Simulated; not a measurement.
# CdRuC6N6: the cost of one run

Method: DFT PBE, scalar-relativistic, plane waves, PAW.

## Step 1: The starting structure

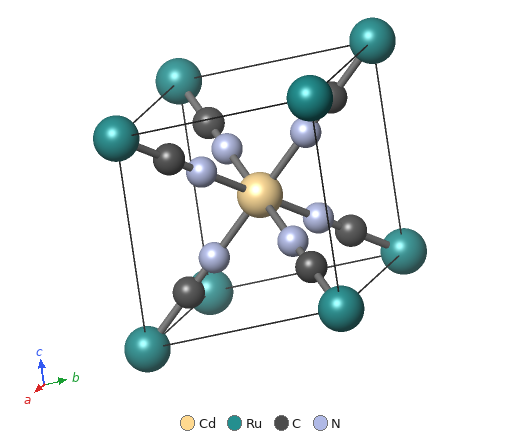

The starting structure, seen slightly off an axis (cadmium orange, ruthenium teal, carbon dark grey, nitrogen light blue). Atoms on the faces are drawn again on the opposite ones.

Coordinates:

```xyz
14
Lattice="0.0000 5.1635 5.1635 5.1635 0.0000 5.1635 5.1635 5.1635 0.0000" Properties=species:S:1:pos:R:3 pbc="T T T"
Cd    5.1635    5.1635    5.1635
Ru    0.0000    0.0000    0.0000
C     1.8960    5.1635    5.1635
C     5.1635    1.8960    5.1635
C     5.1635    5.1635    1.8960
C     8.4310    5.1635    5.1635
C     5.1635    8.4310    5.1635
C     5.1635    5.1635    8.4310
N     3.0660    5.1635    5.1635
N     5.1635    3.0660    5.1635
N     5.1635    5.1635    3.0660
N     7.2610    5.1635    5.1635
N     5.1635    7.2610    5.1635
N     5.1635    5.1635    7.2610
```

A structure generator made this guess: cyanide-bridged rock-salt net of two metals, 0 guest cations a cell (Fm-3m, No. 225). Its size is a rough estimate.

## Step 2: Probe: one point on a coarse mesh

The input, input.yaml:

```yaml
crystal:
  lattice:
    - [0.0, 5.1635, 5.1635]
    - [5.1635, 0.0, 5.1635]
    - [5.1635, 5.1635, 0.0]
  atoms:
    - { symbol: Cd, position: [0.5, 0.5, 0.5] }
    - { symbol: Ru, position: [0.0, 0.0, 0.0], spin: 1.0 }
    - { symbol: C, position: [0.8164036, 0.1835964, 0.1835964] }
    - { symbol: C, position: [0.1835964, 0.8164036, 0.1835964] }
    - { symbol: C, position: [0.1835964, 0.1835964, 0.8164036] }
    - { symbol: C, position: [0.1835964, 0.8164036, 0.8164036] }
    - { symbol: C, position: [0.8164036, 0.1835964, 0.8164036] }
    - { symbol: C, position: [0.8164036, 0.8164036, 0.1835964] }
    - { symbol: "N", position: [0.70310836, 0.29689164, 0.29689164] }
    - { symbol: "N", position: [0.29689164, 0.70310836, 0.29689164] }
    - { symbol: "N", position: [0.29689164, 0.29689164, 0.70310836] }
    - { symbol: "N", position: [0.29689164, 0.70310836, 0.70310836] }
    - { symbol: "N", position: [0.70310836, 0.29689164, 0.70310836] }
    - { symbol: "N", position: [0.70310836, 0.70310836, 0.29689164] }
basis:
  ecutwfc: 420
kpoints:
  mp_grid: { grid: [4, 4, 4] }
hamiltonian:
  xc: pbe
scf:
  occupations: { method: gaussian, width: 0.1 }
  lower_state_search: "off"
output:
  forces: true
  stress: true
  eigenvalues: true
  populations: true
magnetization:
  spin_polarized: true
```

Started as:

```sh
$ dft run input.yaml --threads 1 --pin off --max-ram 2560MiB --backend cpu --events-out ev --progress --plain --runs-dir out
```

What time and memory should one allow on 1 thread of Intel Xeon 6975P-C (Granite Rapids), shared host?

About 26 s, with a peak of 0.71 GiB.
